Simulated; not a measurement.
# Ta3W: structure types compared, part 2 of 4

2 trial structures of Ta3W are relaxed, then compared.

DFT PBE, scalar-relativistic, plane waves, PAW. Earlier steps stand in the parts before.

### 3 A loose first relaxation (candidate A)

input.yaml reads:

```yaml
crystal:
  lattice:
    - [-1.985799082, 1.985799082, 4.4358109364]
    - [1.985799082, -1.985799082, 4.4358109364]
    - [1.985799082, 1.985799082, -4.4358109364]
  atoms:
    - { symbol: Ta, position: [0.5, 0.5, 0.0] }
    - { symbol: Ta, position: [0.25, 0.75, 0.5] }
    - { symbol: Ta, position: [0.75, 0.25, 0.5] }
    - { symbol: W, position: [0.0, 0.0, 0.0] }
basis:
  ecutwfc: 420
kpoints:
  mp_grid: { grid: [6, 6, 6] }
hamiltonian:
  xc: pbe
scf:
  occupations: { method: gaussian, width: 0.1 }
  lower_state_search: "off"
output:
  forces: true
  stress: true
  eigenvalues: true
relax:
  adjacent_minimum: "off"
  f_tol: 0.04
  max_steps: 70
  cell: { stress_tol: 0.4 }
```

What it wrote:

```text
Warning: RAYON_NUM_THREADS=1 ignored (pool sized by the plan → 1); use --threads N
Engine: dft, x86_64-unknown-linux-gnu
Pseudopotentials: kind: paw
Pseudopotential: Ta, paw, valence charge 13, recommended cutoff 420 eV (normal), Ta.paw
Pseudopotential: W, paw, valence charge 14, recommended cutoff 420 eV (normal), W.paw
Functional definition: PBE
  parameter kappa = 0.804
  parameter beta = 0.06672455060314922
  exchange = pbe_x(kappa = kappa, mu = beta*pi^2/3)
  correlation = pbe_c(beta = beta)
Crystal: 4 atoms, lattice volume = 69.969 Å³
Basis set: ecut = 420 eV, 1371 PW (Γ), exchange–correlation on 72×72×72 points (8 copies of the dense FFT grid, shifted against one another)
Bands: 32, of which v1, the nominal top of the filled ones, is band 27 counted from 1 (26 counted from 0)
Symmetry: 16 space group operations
Space group: I4/mmm (ITA 139), of the structure as read, at distance tolerance 4.1e-5 Å
k-points: 30 of 216
Non-local potential: Ta, projectors of the file, l = 0: 3, l = 1: 2, l = 2: 2, l = 3: 1
Non-local potential: W, projectors of the file, l = 0: 3, l = 1: 2, l = 2: 2, l = 3: 1
PAW form: soft (Blöchl's): semilocal exchange-correlation on the pseudo side does not see the compensation charge
PAW one-centre angular grid: Ta, 590 points (default); XC on 64 Gauss nodes
PAW one-centre angular grid: W, 590 points (default); XC on 64 Gauss nodes
Initial density: superposition of atomic densities (neutral atoms: chi_scale 0, normalization atom), corrected by the library's trained network
Initial wavefunctions: pseudopotential atomic-orbital guess
Functional: x = pbe(κ = 0.804, μ = 0.2195149727645171), c = pbe(β = 0.06672455060314922)
SCF iter   1: F=—  HF=-40180.563507 eV  |F-HF|=—  |Δ(HF+E_count)|=         —  Δρ=7.67e-3  dr2=2.17e-2  ethr=1.77e-3  ⟨swp⟩=4.4  Hψ=3791  notcnv=0
preconditioner: auto → Kerker (q_TF=auto, 2.605 Å⁻¹)  [metal: Δε(μ)=0.020 eV  Ē_g=4.078 eV  σ=0.100 eV  W_gap=0.11  n_scr=14 (ndim 8)  ℏωp=20.3 eV  f_vac=0.000  D(μ)=5.36/eV (n_scr^D=68)]
SCF iter   2: F=—  HF=-40180.561523 eV  |F-HF|=—  |Δ(HF+E_count)|=   1.98e-3  Δρ=4.45e-3  dr2=7.09e-3  ethr=4.10e-5  ⟨swp⟩=1.0  Hψ=1200  notcnv=0
SCF iter   3: F=—  HF=-40180.560709 eV  |F-HF|=—  |Δ(HF+E_count)|=   8.14e-4  Δρ=4.08e-4  dr2=8.42e-5  ethr=1.34e-5  ⟨swp⟩=2.0  Hψ=1099  notcnv=0
SCF iter   4: F=—  HF=-40180.560705 eV  |F-HF|=—  |Δ(HF+E_count)|=   3.51e-6  Δρ=7.55e-5  dr2=2.12e-6  ethr=1.59e-7  ⟨swp⟩=2.1  Hψ=1260  notcnv=0
SCF iter   5: F=—  HF=-40180.560706 eV  |F-HF|=—  |Δ(HF+E_count)|=   2.23e-7  Δρ=1.26e-5  dr2=1.23e-7  ethr=4.00e-9  ⟨swp⟩=2.1  Hψ=1246  notcnv=0
SCF iter   6: F=-40180.560706 eV  HF=-40180.560706 eV  |F-HF|=1.99e-9  |Δ(HF+E_count)|=   1.78e-8  Δρ=2.84e-6  dr2=5.81e-9  ethr=1.89e-10  ⟨swp⟩=6.5  Hψ=3531  notcnv=0
SCF 1 converged in 6 iterations: F = -40180.560706 eV  dr2 = 5.81e-9
relax step   1: F+E_penalty+E_count = -40180.56070560 eV  Δ(F+E_penalty+E_count) = +0.000e0 eV  max|allowed force component| = 6.505e-19 eV/Å  Δτ_max = 0.0000 Å  P = +7.742 GPa  Ω = 69.969 Å³  (6 SCF iters, dr2 threshold 1.00e-7 eV, accepted)
Crystal: 4 atoms, lattice volume = 74.257 Å³
Basis set: ecut = 420 eV, 1459 PW (Γ), exchange–correlation on 72×72×72 points (8 copies of the dense FFT grid, shifted against one another)
Initial density: handed on by an earlier stage of this run
Initial wavefunctions: those handed on with the density
iter 1 solved again at ethr=1.17e-4 eV; its pass at ethr=3.10e-3 eV (dr2=6.18e-2 eV) is discarded
SCF iter   1: F=—  HF=-40180.718328 eV  |F-HF|=—  |Δ(HF+E_count)|=         —  Δρ=7.51e-3  dr2=6.19e-2  ethr=1.17e-4  ⟨swp⟩=1.0  Hψ=5397  notcnv=0
preconditioner: auto → Kerker (q_TF=auto, 2.579 Å⁻¹)  [metal: Δε(μ)=0.019 eV  Ē_g=3.944 eV  σ=0.100 eV  W_gap=0.11  n_scr=22 (ndim 8)  ℏωp=19.7 eV  f_vac=0.000  D(μ)=4.78/eV (n_scr^D=36)]
SCF iter   2: F=—  HF=-40180.711991 eV  |F-HF|=—  |Δ(HF+E_count)|=   6.34e-3  Δρ=3.99e-3  dr2=1.41e-2  ethr=1.17e-4  ⟨swp⟩=1.2  Hψ=966  notcnv=0
SCF iter   3: F=—  HF=-40180.710106 eV  |F-HF|=—  |Δ(HF+E_count)|=   1.88e-3  Δρ=6.07e-4  dr2=1.92e-4  ethr=2.65e-5  ⟨swp⟩=2.0  Hψ=1168  notcnv=0
SCF iter   4: F=—  HF=-40180.710098 eV  |F-HF|=—  |Δ(HF+E_count)|=   8.15e-6  Δρ=8.27e-5  dr2=4.38e-6  ethr=3.62e-7  ⟨swp⟩=2.0  Hψ=1205  notcnv=0
iter 5 did not close the SCF: its close was put off for the readings that it lacked (scf_convergence_deferred on its scf_iter line)
SCF iter   5: F=-40180.710097 eV  HF=-40180.710097 eV  |F-HF|=1.53e-8  |Δ(HF+E_count)|=   4.25e-7  Δρ=1.36e-5  dr2=1.05e-7  ethr=8.26e-9  ⟨swp⟩=2.3  Hψ=1464  notcnv=0
SCF iter   6: F=-40180.710097 eV  HF=-40180.710097 eV  |F-HF|=8.44e-10  |Δ(HF+E_count)|=   7.36e-9  Δρ=2.53e-6  dr2=4.22e-9  ethr=1.99e-10  ⟨swp⟩=3.4  Hψ=3361  notcnv=0
SCF 2 converged in 6 iterations: F = -40180.710097 eV  dr2 = 4.22e-9
relax step   2: F+E_penalty+E_count = -40180.71009722 eV  Δ(F+E_penalty+E_count) = -1.494e-1 eV  max|allowed force component| = 1.518e-18 eV/Å  Δτ_max = 0.0000 Å  P = -6.098 GPa  Ω = 74.257 Å³  energy of the carried Pulay correction = -1.719e-3 eV  (6 SCF iters, dr2 threshold 4.00e-7 eV, accepted)
Crystal: 4 atoms, lattice volume = 73.157 Å³
Basis set: ecut = 420 eV, 1435 PW (Γ), exchange–correlation on 72×72×72 points (8 copies of the dense FFT grid, shifted against one another)
iter 1 solved again at ethr=2.80e-5 eV; its pass at ethr=3.10e-3 eV (dr2=1.49e-2 eV) is discarded
SCF iter   1: F=—  HF=-40180.780962 eV  |F-HF|=—  |Δ(HF+E_count)|=         —  Δρ=2.90e-3  dr2=1.45e-2  ethr=2.80e-5  ⟨swp⟩=1.0  Hψ=4889  notcnv=0
preconditioner: auto → Kerker (q_TF=auto, 2.586 Å⁻¹)  [metal: Δε(μ)=0.003 eV  Ē_g=4.030 eV  σ=0.100 eV  W_gap=0.02  n_scr=22 (ndim 8)  ℏωp=19.9 eV  f_vac=0.000  D(μ)=4.03/eV (n_scr^D=32)]
SCF iter   2: F=—  HF=-40180.779291 eV  |F-HF|=—  |Δ(HF+E_count)|=   1.67e-3  Δρ=1.27e-3  dr2=1.03e-3  ethr=2.73e-5  ⟨swp⟩=1.9  Hψ=1114  notcnv=0
SCF iter   3: F=—  HF=-40180.779097 eV  |F-HF|=—  |Δ(HF+E_count)|=   1.94e-4  Δρ=6.44e-4  dr2=3.23e-4  ethr=1.94e-6  ⟨swp⟩=2.0  Hψ=1220  notcnv=0
SCF iter   4: F=—  HF=-40180.779024 eV  |F-HF|=—  |Δ(HF+E_count)|=   7.28e-5  Δρ=1.41e-4  dr2=2.58e-5  ethr=6.09e-7  ⟨swp⟩=2.0  Hψ=1244  notcnv=0
SCF iter   5: F=—  HF=-40180.779020 eV  |F-HF|=—  |Δ(HF+E_count)|=   3.99e-6  Δρ=4.78e-5  dr2=1.23e-6  ethr=4.87e-8  ⟨swp⟩=2.0  Hψ=1230  notcnv=0
SCF iter   6: F=-40180.779020 eV  HF=-40180.779020 eV  |F-HF|=9.50e-8  |Δ(HF+E_count)|=   1.39e-7  Δρ=8.95e-6  dr2=1.21e-7  ethr=7.55e-10  ⟨swp⟩=5.6  Hψ=3630  notcnv=0
SCF 3 converged in 6 iterations: F = -40180.779020 eV  dr2 = 1.21e-7
relax step   3: F+E_penalty+E_count = -40180.77902020 eV  Δ(F+E_penalty+E_count) = -6.892e-2 eV  max|allowed force component| = 2.385e-18 eV/Å  Δτ_max = 0.0000 Å  P = -3.404 GPa  Ω = 73.157 Å³  energy of the carried Pulay correction = -1.324e-3 eV  (6 SCF iters, dr2 threshold 4.00e-7 eV, accepted)
Crystal: 4 atoms, lattice volume = 71.234 Å³
Basis set: ecut = 420 eV, 1413 PW (Γ), exchange–correlation on 72×72×72 points (8 copies of the dense FFT grid, shifted against one another)
iter 1 solved again at ethr=1.62e-4 eV; its pass at ethr=3.10e-3 eV (dr2=8.56e-2 eV) is discarded
SCF iter   1: F=—  HF=-40180.813661 eV  |F-HF|=—  |Δ(HF+E_count)|=         —  Δρ=8.12e-3  dr2=8.59e-2  ethr=1.62e-4  ⟨swp⟩=1.1  Hψ=5688  notcnv=0
preconditioner: auto → Kerker (q_TF=auto, 2.597 Å⁻¹)  [metal: Δε(μ)=0.010 eV  Ē_g=4.257 eV  σ=0.100 eV  W_gap=0.06  n_scr=22 (ndim 8)  ℏωp=20.2 eV  f_vac=0.000  D(μ)=4.43/eV (n_scr^D=36)]
SCF iter   2: F=—  HF=-40180.804054 eV  |F-HF|=—  |Δ(HF+E_count)|=   9.61e-3  Δρ=4.39e-3  dr2=2.24e-2  ethr=1.62e-4  ⟨swp⟩=1.0  Hψ=962  notcnv=0
SCF iter   3: F=—  HF=-40180.800211 eV  |F-HF|=—  |Δ(HF+E_count)|=   3.84e-3  Δρ=5.19e-4  dr2=1.56e-4  ethr=4.23e-5  ⟨swp⟩=1.9  Hψ=1091  notcnv=0
SCF iter   4: F=—  HF=-40180.800186 eV  |F-HF|=—  |Δ(HF+E_count)|=   2.51e-5  Δρ=8.46e-5  dr2=4.26e-6  ethr=2.94e-7  ⟨swp⟩=2.0  Hψ=1286  notcnv=0
iter 5 did not close the SCF: its close was put off for the readings that it lacked (scf_convergence_deferred on its scf_iter line)
SCF iter   5: F=-40180.800186 eV  HF=-40180.800186 eV  |F-HF|=3.00e-8  |Δ(HF+E_count)|=   3.58e-7  Δρ=1.44e-5  dr2=1.26e-7  ethr=8.04e-9  ⟨swp⟩=2.1  Hψ=1399  notcnv=0
SCF iter   6: F=-40180.800186 eV  HF=-40180.800186 eV  |F-HF|=9.09e-10  |Δ(HF+E_count)|=   1.57e-8  Δρ=2.55e-6  dr2=3.89e-9  ethr=2.38e-10  ⟨swp⟩=3.9  Hψ=3518  notcnv=0
the search or the solves at the SCF's close seem to have found levels that the self-consistency loop had missed (the run counts 1). By its estimate they hold under 1e-12 electrons; where the run keeps them, the occupations were computed again with them
SCF 4 converged in 6 iterations: F = -40180.800186 eV  dr2 = 3.89e-9
relax step   4: F+E_penalty+E_count = -40180.80018569 eV  Δ(F+E_penalty+E_count) = -2.117e-2 eV  max|allowed force component| = 3.469e-18 eV/Å  Δτ_max = 0.0000 Å  P = +2.787 GPa  Ω = 71.234 Å³  energy of the carried Pulay correction = -6.581e-4 eV  (6 SCF iters, dr2 threshold 4.00e-7 eV, accepted)
Crystal: 4 atoms, lattice volume = 72.116 Å³
Basis set: ecut = 420 eV, 1387 PW (Γ), exchange–correlation on 72×72×72 points (8 copies of the dense FFT grid, shifted against one another)
iter 1 solved again at ethr=2.54e-5 eV; its pass at ethr=3.10e-3 eV (dr2=1.35e-2 eV) is discarded
SCF iter   1: F=—  HF=-40180.829215 eV  |F-HF|=—  |Δ(HF+E_count)|=         —  Δρ=3.43e-3  dr2=1.36e-2  ethr=2.54e-5  ⟨swp⟩=1.2  Hψ=5407  notcnv=0
preconditioner: auto → Kerker (q_TF=auto, 2.592 Å⁻¹)  [metal: Δε(μ)=0.038 eV  Ē_g=4.154 eV  σ=0.100 eV  W_gap=0.21  n_scr=22 (ndim 8)  ℏωp=20.0 eV  f_vac=0.000  D(μ)=2.98/eV (n_scr^D=32)]
SCF iter   2: F=—  HF=-40180.827449 eV  |F-HF|=—  |Δ(HF+E_count)|=   1.77e-3  Δρ=1.74e-3  dr2=1.79e-3  ethr=2.54e-5  ⟨swp⟩=1.7  Hψ=1053  notcnv=0
SCF iter   3: F=—  HF=-40180.827066 eV  |F-HF|=—  |Δ(HF+E_count)|=   3.83e-4  Δρ=6.40e-4  dr2=3.24e-4  ethr=3.37e-6  ⟨swp⟩=1.9  Hψ=1112  notcnv=0
SCF iter   4: F=—  HF=-40180.827002 eV  |F-HF|=—  |Δ(HF+E_count)|=   6.37e-5  Δρ=1.46e-4  dr2=2.57e-5  ethr=6.12e-7  ⟨swp⟩=2.0  Hψ=1221  notcnv=0
SCF iter   5: F=—  HF=-40180.826999 eV  |F-HF|=—  |Δ(HF+E_count)|=   3.37e-6  Δρ=5.75e-5  dr2=1.64e-6  ethr=4.86e-8  ⟨swp⟩=2.0  Hψ=1229  notcnv=0
SCF iter   6: F=-40180.826999 eV  HF=-40180.826999 eV  |F-HF|=3.53e-8  |Δ(HF+E_count)|=   1.73e-7  Δρ=8.58e-6  dr2=6.76e-8  ethr=7.55e-10  ⟨swp⟩=5.7  Hψ=3607  notcnv=0
SCF 5 converged in 6 iterations: F = -40180.826999 eV  dr2 = 6.76e-8
relax step   5: F+E_penalty+E_count = -40180.82699875 eV  Δ(F+E_penalty+E_count) = -2.681e-2 eV  max|allowed force component| = 4.770e-18 eV/Å  Δτ_max = 0.0000 Å  P = -0.431 GPa  Ω = 72.116 Å³  energy of the carried Pulay correction = -9.675e-4 eV  (6 SCF iters, dr2 threshold 4.00e-7 eV, accepted)
Crystal: 4 atoms, lattice volume = 72.001 Å³
iter 1 solved again at ethr=8.70e-8 eV; its pass at ethr=3.10e-3 eV (dr2=4.61e-5 eV) is discarded
SCF iter   1: F=—  HF=-40180.827239 eV  |F-HF|=—  |Δ(HF+E_count)|=         —  Δρ=1.54e-4  dr2=4.81e-5  ethr=8.70e-8  ⟨swp⟩=2.0  Hψ=4667  notcnv=0
preconditioner: auto → Kerker (q_TF=auto, 2.592 Å⁻¹)  [metal: Δε(μ)=0.059 eV  Ē_g=4.159 eV  σ=0.100 eV  W_gap=0.31  n_scr=22 (ndim 8)  ℏωp=20.1 eV  f_vac=0.000  D(μ)=2.96/eV (n_scr^D=32)]
SCF iter   2: F=—  HF=-40180.827231 eV  |F-HF|=—  |Δ(HF+E_count)|=   7.60e-6  Δρ=4.20e-5  dr2=1.11e-6  ethr=8.70e-8  ⟨swp⟩=2.0  Hψ=1203  notcnv=0
SCF iter   3: F=-40180.827231 eV  HF=-40180.827231 eV  |F-HF|=1.74e-7  |Δ(HF+E_count)|=   1.23e-7  Δρ=2.30e-5  dr2=3.53e-7  ethr=7.55e-10  ⟨swp⟩=5.4  Hψ=3600  notcnv=0
SCF 6 converged in 3 iterations: F = -40180.827231 eV  dr2 = 3.53e-7
relax step   6: F+E_penalty+E_count = -40180.82723086 eV  Δ(F+E_penalty+E_count) = -2.321e-4 eV  max|allowed force component| = 1.301e-18 eV/Å  Δτ_max = 0.0000 Å  P = -0.089 GPa  Ω = 72.001 Å³  energy of the carried Pulay correction = -9.226e-4 eV  (3 SCF iters, dr2 threshold 4.00e-7 eV, accepted)
Basis set: ecut = 420 eV, 1387 PW (Γ), exchange–correlation on 80×80×80 points (8 copies of the dense FFT grid, shifted against one another)
Initial wavefunctions: pseudopotential atomic-orbital guess (no wavefunctions were taken with the density)
iter 1 solved again at ethr=1.42e-8 eV; its pass at ethr=3.10e-3 eV (dr2=7.53e-6 eV) is discarded
SCF iter   1: F=—  HF=-40180.828889 eV  |F-HF|=—  |Δ(HF+E_count)|=         —  Δρ=4.11e-4  dr2=4.91e-6  ethr=1.42e-8  ⟨swp⟩=3.6  Hψ=6720  notcnv=0
preconditioner: auto → Kerker (q_TF=auto, 2.592 Å⁻¹)  [metal: Δε(μ)=0.057 eV  Ē_g=4.159 eV  σ=0.100 eV  W_gap=0.30  n_scr=22 (ndim 8)  ℏωp=20.1 eV  f_vac=0.000  D(μ)=2.96/eV (n_scr^D=32)]
SCF iter   2: F=—  HF=-40180.829024 eV  |F-HF|=—  |Δ(HF+E_count)|=   1.35e-4  Δρ=2.10e-4  dr2=1.33e-6  ethr=9.27e-9  ⟨swp⟩=1.0  Hψ=960  notcnv=0
SCF iter   3: F=—  HF=-40180.829069 eV  |F-HF|=—  |Δ(HF+E_count)|=   4.48e-5  Δρ=4.80e-6  dr2=2.35e-8  ethr=2.51e-9  ⟨swp⟩=2.4  Hψ=1559  notcnv=0
SCF iter   4: F=-40180.829069 eV  HF=-40180.829069 eV  |F-HF|=2.08e-9  |Δ(HF+E_count)|=   2.10e-9  Δρ=2.41e-6  dr2=1.75e-9  ethr=4.83e-12  ⟨swp⟩=6.1  Hψ=3605  notcnv=0
SCF 7 converged in 4 iterations: F = -40180.829069 eV  dr2 = 1.75e-9
relax step   7: F+E_penalty+E_count = -40180.82906886 eV  Δ(F+E_penalty+E_count) = -1.838e-3 eV  max|allowed force component| = 3.903e-18 eV/Å  Δτ_max = 0.0000 Å  P = -0.074 GPa  Ω = 72.001 Å³  stress off target by 8.39e-2 GPa  SCF on the basis re-selected at this cell (its energy is not comparable with the rows above)  (4 SCF iters)
basis re-selected at this cell: Δ(F+E_penalty+E_count) = -1.838e-3 eV, ΔP = +0.014 GPa vs the last step (what re-selecting the basis moved, of the pressure what is left beyond the Pulay correction that the steps carried, after the strain that the cell walked since its last selection, with what the two solves' SCF thresholds leave and, on support functions, any second-order correction that the steps lacked; it is no measure of the basis error at this ecutwfc). The dense FFT grid was sized anew with the basis: this SCF ran on 40×40×40 points, the steps before it on 36×36×36, so part of this shift can come from that change (see relax.cell in the input reference). This SCF's stress stands 8.39e-2 GPa from its target on what of the cell is left free (relax.cell.stress_tol is 4.00e-1 GPa) and its largest allowed force component is 3.90e-18 eV/Å (relax.f_tol is 4.00e-2 eV/Å): within both
SCF converged after 4 iterations
Free energy (F): -40180.829069 eV
Harris-Foulkes:  -40180.829069 eV  (|F-HF|=2.08e-9)
Internal energy: -40180.814261 eV  (E = F + TS)
E sigma→0 (E₀):  -40180.821665 eV
Entropy (-TS):   -0.014808 eV (-3.702 meV/atom)
Fermi energy:    18.987457 eV
--- Per-component energies (eV) ---
  E_band       = -431.610065
  E_kinetic    = 1545.578790
  E_local      = -2354.555587  (includes V_loc(G=0)·N_el)
  E_nonlocal   = 45.693548
  E_hartree    = 822.545851
  E_xc         = -921.136483
  E_vxc        = -849.380251  (∫ρ·V_xc dr)
  E_paw        = -33752.512362  (= ΣΔE_a)
  E_vpaw       = -464.038232  (= ΣTr[D̂ρ^β])
  E_aug_tail   = 0.000416  (compensation charges beyond the density's cutoff)
  E_ewald      = -5566.428433
  E_smearing   = -0.014808  (= −TS)
  E_closure    = -0.000000  (closes the sum)
  Σ components = -40180.829069   (vs F -40180.829069, Δ=0.00e0)
--- Forces (eV/Å), atoms counted from 1 ---
  atom   1  Ta     0.00000000     0.00000000    -0.00000000
  atom   2  Ta     0.00000000     0.00000000     0.00000000
  atom   3  Ta     0.00000000     0.00000000     0.00000000
  atom   4  W     -0.00000000     0.00000000     0.00000000
  max |Σ_I F_I| component: 1.21e-17 eV/Å
--- Stress (GPa, compression-positive) ---
       -0.083869       0.000000       0.000000
        0.000000      -0.083869      -0.000000
        0.000000      -0.000000      -0.055337
  P = ⅓ Tr σ = -0.0744 GPa (-0.744 kbar)
--- Band table (eV; the first three rows and the last of 30) ---
  k-point 0: bands = ["-54.4623", "-48.3955", "-48.3384", "-48.2092", "-18.7572", "-18.7572", "-18.7216", "-15.3372", "-15.3372", "-15.2228", "-14.8647", "-14.8647", "-14.6945", "-14.5928", "-14.3435", "-14.3435", "10.7354", "14.1293", "15.1951", "15.3813", "15.5866", "17.6134", "17.6134", "17.6584", "17.9474", "17.9474", "19.7645", "19.8570", "20.4549", "20.4954", "20.4954", "20.8034"]
  k-point 1: bands = ["-54.4619", "-48.3824", "-48.3315", "-48.2293", "-18.7697", "-18.7329", "-18.7173", "-15.4096", "-15.1422", "-15.0804", "-14.9259", "-14.9135", "-14.6716", "-14.6425", "-14.6124", "-14.3211", "11.5705", "14.8511", "15.8975", "16.1119", "16.3062", "16.5150", "16.6341", "18.1879", "18.2275", "18.6061", "18.7888", "19.3628", "20.3151", "20.7819", "21.1219", "21.4939"]
  k-point 2: bands = ["-54.4612", "-48.3668", "-48.3061", "-48.2693", "-18.7953", "-18.7546", "-18.7102", "-15.5077", "-15.2279", "-14.9904", "-14.9895", "-14.9090", "-14.6845", "-14.6446", "-14.5392", "-14.2760", "13.5723", "14.9793", "14.9867", "15.9904", "17.2101", "17.5530", "17.6791", "17.7820", "18.0654", "18.5832", "18.7165", "19.1555", "19.9423", "20.1114", "21.5718", "21.6643"]
  k-point 29: bands = ["-54.4623", "-48.3711", "-48.3632", "-48.2093", "-18.7598", "-18.7598", "-18.7045", "-15.3558", "-15.3558", "-14.9640", "-14.8939", "-14.8269", "-14.8269", "-14.6907", "-14.3564", "-14.3564", "12.8446", "13.0007", "14.3691", "14.4539", "15.5492", "15.5492", "16.3028", "16.7010", "18.0307", "18.3940", "21.8221", "21.8221", "22.5800", "22.5800", "23.3942", "23.3942"]
--- Relaxed structure (6 steps of the walk, 6 accepted, 1 SCFs on fresh bases) ---
  F+E_penalty+E_count = -40180.82906886 eV   max|allowed force component| = 3.903e-18 eV/Å   (the final SCF, on the basis selected at the relaxed cell)
  cell:  # Å, volume = 72.0006 Å³
    - [-1.9457840547845577, 1.9457840547845577, 4.754303256497518]
    - [1.9457840547845577, -1.9457840547845577, 4.754303256497518]
    - [1.9457840547845577, 1.9457840547845577, -4.754303256497518]
  atoms:
    - { symbol: Ta, position: [0.49999999999999994, 0.49999999999999994, -1.2923136973525091e-34] }
    - { symbol: Ta, position: [0.24999999999999994, 0.75, 0.49999999999999994] }
    - { symbol: Ta, position: [0.75, 0.24999999999999994, 0.49999999999999994] }
    - { symbol: W, position: [-6.43374427309378e-35, -1.5279257519401868e-34, -8.72238758511341e-35] }
```

Run time: 13 s. Hardware: 1 thread of an x86-64 CPU, shared host; peak memory 0.55 GiB.

The steps of the relaxation:

```
step  energy from step 1 (eV/cell)  largest force component (eV/Å)  pressure (GPa)  volume (Å³)
   1                        0.0000                          0.0000            7.74        69.97
   2                       -0.1494                          0.0000           -6.10        74.26
   3                       -0.2183                          0.0000           -3.40        73.16
   4                       -0.2395                          0.0000            2.79        71.23
   5                       -0.2663                          0.0000           -0.43        72.12
   6                       -0.2665                          0.0000           -0.09        72.00
   7                       -0.2684                          0.0000           -0.07        72.00
```

Step 1 is the start. Step 7 repeats the geometry before it on a plane-wave basis chosen anew for that cell, so its energy need not be comparable with the rows above.

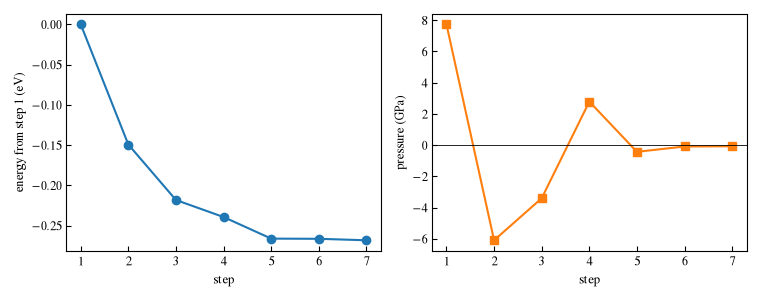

Energy and pressure along the relaxation.

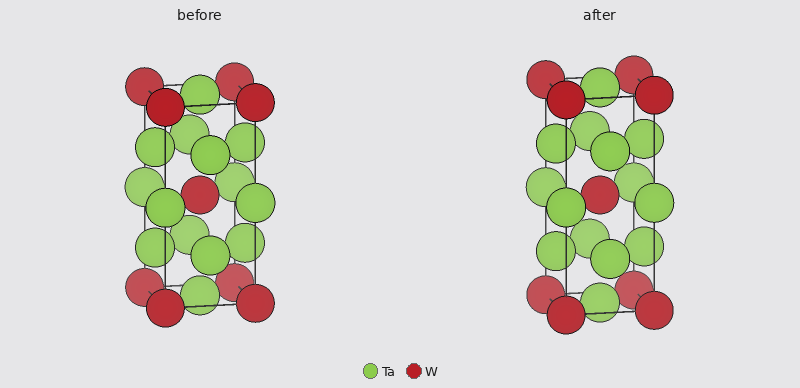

The structure before (left) and after (right) the relaxation, drawn at the same scale.

Lengths and angles in the start's conventional setting:

|  | before | after | change |
| --- | --- | --- | --- |
| a (Å) | 3.972 | 3.892 | -2.0 % |
| b (Å) | 3.972 | 3.892 | -2.0 % |
| c (Å) | 8.872 | 9.509 | +7.2 % |
| volume (Å³/atom) | 17.49 | 18.00 | +2.9 % |
| shortest distance (Å) | 2.808 | 2.752 | -2.0 % |
| space group (0.01 Å) | I4/mmm | I4/mmm | same |

The run keeps the 16 symmetry operations of the start, so it could not have lowered the symmetry.

(Part 2 of 4 ends here.)
